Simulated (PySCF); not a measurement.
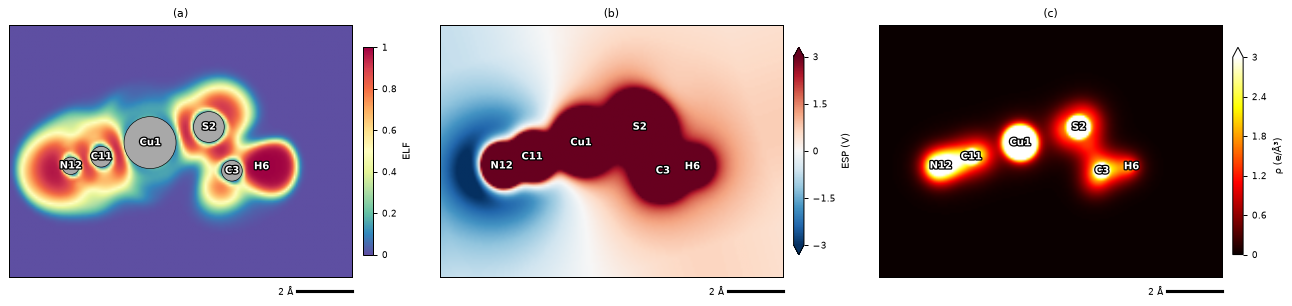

The picture shows: C₃H₆CuNS. (a) electron localisation function; (b) molecular electrostatic potential; (c) total electron density on the plane of atoms Cu1, S2 and C3. Grey discs cover the atomic cores in the ELF map.

Geometry: PBE0-D3(BJ)/def2-SVP.

Theory: wB97X-D/def2-SVPD, SCF density, gas phase in PySCF.

```yaml
atoms:
  - { symbol: Cu, position_ang: [0.6187, -0.6893, -1.5221] }
  - { symbol: S, position_ang: [0.5294, -0.6059, 0.6997] }
  - { symbol: C, position_ang: [-1.2454, -0.7063, 1.0365] }
  - { symbol: C, position_ang: [0.8587, 1.1358, 1.0593] }
  - { symbol: H, position_ang: [-1.8064, 0.0167, 0.4295] }
  - { symbol: H, position_ang: [-1.4265, -0.5351, 2.1069] }
  - { symbol: H, position_ang: [-1.5605, -1.7249, 0.7743] }
  - { symbol: H, position_ang: [0.2231, 1.7943, 0.4524] }
  - { symbol: H, position_ang: [0.7014, 1.3254, 2.1305] }
  - { symbol: H, position_ang: [1.9123, 1.3176, 0.8117] }
  - { symbol: C, position_ang: [0.6502, -0.7080, -3.3814] }
  - { symbol: N, position_ang: [0.6603, -0.7031, -4.5462] }
```

Q: Describe what can be read from this map.

A: Atoms in the plane: Cu, S, C, H and N.
C–N (1.16 Å): the density is about 3.5 e/Å³ at the midpoint; the ELF peaks at about 0.90 between the atoms (a short, multiple covalent bond).
C–S (1.81 Å): ρ is about 1.3 e/Å³ halfway; the ELF peaks at about 0.95 between the atoms (a covalent bond).
C–Cu (1.86 Å): the density is about 0.82 e/Å³ at the midpoint; the ELF peaks at about 0.95 in the valence shell of C, 0.6 Å from its nucleus, and is about 0.30 at the midpoint.
Cu–S (2.23 Å): ρ at the midpoint is about 0.6 e/Å³; the ELF peaks at about 0.95 between the atoms.
C–H (1.10 Å): ρ at the midpoint is about 2 e/Å³; the ELF climbs to about 1 towards the hydrogen, as it does in any bond to H; an ordinary covalent bond to hydrogen.
The ELF also peaks beside N12, away from the bonds: lone-pair regions.
Outside the dense part of the molecule the potential is most negative (−3.4 V) near N12.

Time and hardware: the TDDFT wB97X-D/def2-SVPD run behind this (12 atoms in its input) took 47 s of wall time on one thread of Intel Xeon 6975P-C, with a peak memory of 0.92 GiB. The host was shared, so the time is rough.
